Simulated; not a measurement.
# Band structures of PtS₂ and PtSe₂

PtS₂ and PtSe₂ in single layers of one structure, both computed with PBEsol and spin–orbit coupling. They differ in one element alone, S and Se, which stand in one column of the periodic table. Each panel has its zero at its own valence-band top.

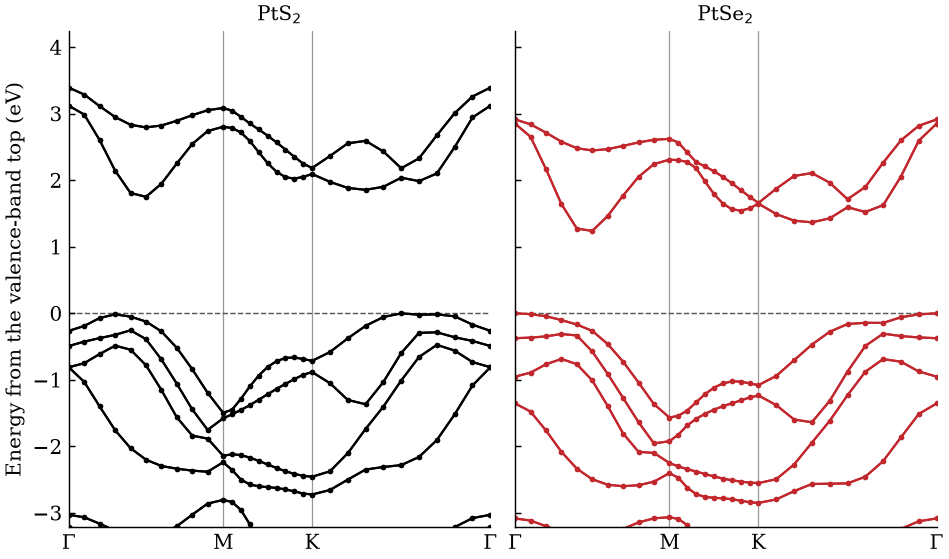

| compound | a (Å) | gap on the path (eV) | kind | valence top | conduction bottom |
| --- | --- | --- | --- | --- | --- |
| PtS₂ | 3.54 | 1.75 | indirect | between K and Γ (about 50 % of the way from K) | between Γ and M (about 50 % of the way from Γ) |
| PtSe₂ | 3.70 | 1.24 | indirect | Γ | between Γ and M (about 50 % of the way from Γ) |

From PtS₂ to PtSe₂ the gap falls, from 1.75 to 1.24 eV. Both gaps are indirect on this path. Spin–orbit coupling is included.

Measured cost of the runs behind these results (SCF and bands, PBEsol, spin-orbit, 3 atoms, k-mesh 9×9×1, cutoff 420 eV), on shared hosts:

| formula | hardware | wall time |
| --- | --- | --- |
| PtS2 | 8 threads of Intel Xeon Platinum 8581C at 2.10GHz (Emerald Rapids) | 8.5 s |
| PtSe2 | 1 × NVIDIA H100 80GB HBM3 (shared by up to 6 runs) with 3 threads of AMD EPYC 7R13 (Zen 3) | 12 s |
